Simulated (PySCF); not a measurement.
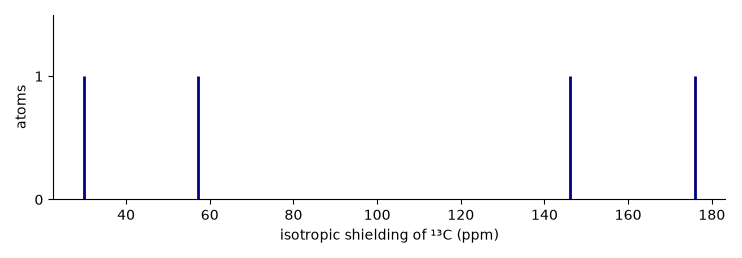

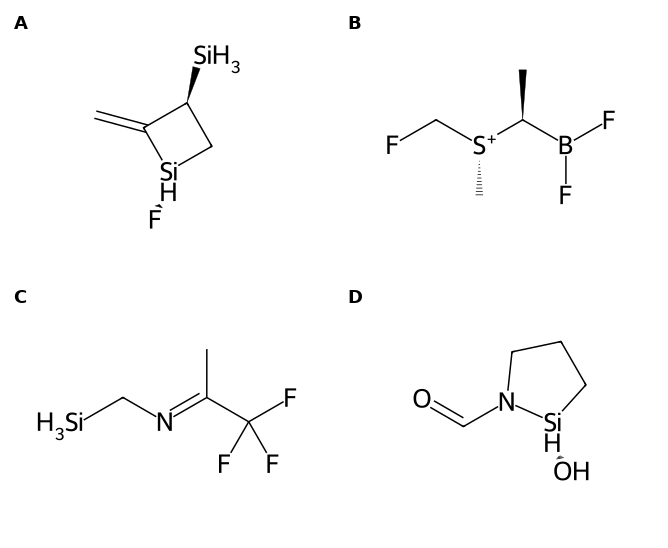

The sticks are computed shieldings of one of the molecules, for one fixed geometry (GFN2-xTB) with near-equal lines merged to their mean. Low shielding means a high chemical shift. Method: GIAO PBE0/pcSseg-1 NMR shielding, non-relativistic, gas phase (PySCF 2.14.0).

> Which molecule gives this pattern?

C, `C/C(=N\C[SiH3])C(F)(F)F`. Its 4 C atoms give lines at 29.9, 57.3, 146.1, 175.9 ppm.

The geometry is semi-empirical. Around B, Si such bond lengths and angles can be off by a tenth of an ångström or more and by several degrees, and values that hang on the shape move with them.

Run times: 4 timed runs behind this (PBE0/pcSseg-1 NMR shielding; inputs of 16 to 18 atoms) took 61 s to 1.7 min of wall time each, on one thread of Intel Xeon at 2.7 GHz. The hosts were shared with other jobs.
